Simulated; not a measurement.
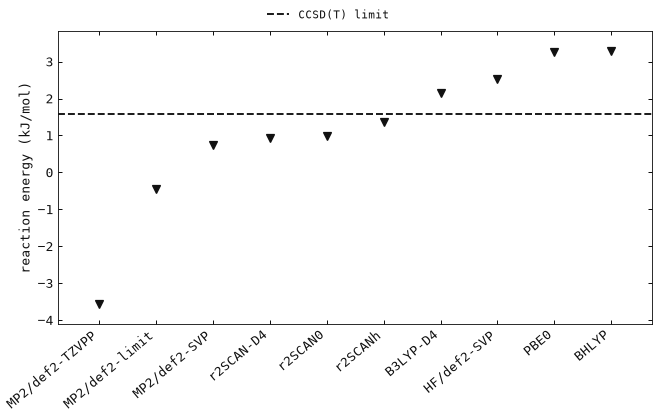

Electronic reaction energy of C₂H₅F₂Ga (C[CH2][Ga]([F])[F]) + GeH₃Cl ([Cl][GeH3]) → C₂H₇ClGe (C[CH2][GeH2][Cl]) + GaHF₂ ([F][GaH][F]) (SMILES in brackets) at several levels (functionals in def2-TZVPP unless a basis is named), isolated molecules at PBE0-D4 triple-zeta geometries, minima by their frequencies, no zero-point or thermal terms. The line is frozen-core CCSD(T) at the basis limit (MP2 extrapolated from triple and quadruple zeta, plus CCSD(T) less MP2 in a smaller set). No dispersion term is added to r2SCAN0, r2SCANh, PBE0 and BHLYP. The distance of MP2/def2-TZVPP, MP2/def2-SVP and HF/def2-SVP to the limit includes basis error.

Question: What do zero-point energy and temperature add?

Answer: Zero-point change −0.5 kJ/mol; at 298.15 K and 1 bar the CCSD(T) limit plus thermal terms gives an enthalpy of reaction of 0.1 and a free energy of 2.8 kJ/mol (harmonic PBE0-D4 modes, ideal gas).

Question: Give the values.

Answer:
| level | kJ/mol | less CCSD(T) limit |
| --- | --- | --- |
| MP2/def2-TZVPP | −3.6 | −5.1 |
| MP2/def2-limit | −0.5 | −2.0 |
| MP2/def2-SVP | 0.7 | −0.9 |
| r2SCAN-D4 | 0.9 | −0.7 |
| r2SCAN0 | 1.0 | −0.6 |
| r2SCANh | 1.4 | −0.2 |
| B3LYP-D4 | 2.1 | 0.6 |
| HF/def2-SVP | 2.5 | 0.9 |
| PBE0 | 3.2 | 1.7 |
| BHLYP | 3.3 | 1.7 |
| CCSD(T) limit | 1.6 | 0.0 |

Known limits of this run: no scalar relativity up to krypton; outer-core shells are correlated without core-valence functions, which makes the correlated values less sure; one conformer of each flexible molecule.
